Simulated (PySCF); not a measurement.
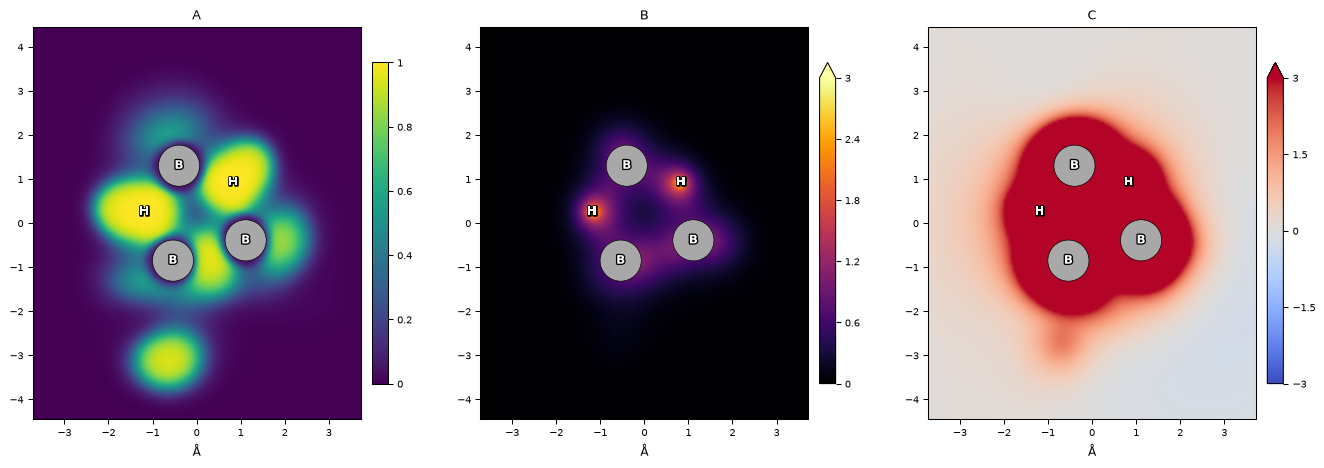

B$_{4}$H$_{9}$I: 3 fields on the plane of atoms H11, B3 and H12, with unlabelled colour scales. Grey discs cover the atomic cores.

Geometry: GFN2-xTB; core potentials replace the inner electrons of I.

Computed with PBE0/pcSseg-1 I:def2-TZVP, SCF density, gas phase, scalar-relativistic core potentials on the heavy atoms in PySCF 2.14.0.

> The panels show electron density, electron localisation function and electrostatic potential in some order. Assign them.

Panel A: electron localisation function. Panel B: electron density. Panel C: electrostatic potential (strongly positive close to the atoms and fading to about zero outside). From the grid: B–B (1.72 Å): ρ is about 0.88 e/Å³ halfway; the ELF peaks at about 0.95 between the atoms (a covalent bond).

Run time: the PBE0/pcSseg-1 I:def2-TZVP NMR shielding run behind this (14 atoms in its input) took 19 s (wall time) on one thread of Intel Xeon Platinum 8581C, with a peak memory of 0.7 GiB. The host was shared with other jobs, which can slow a run.
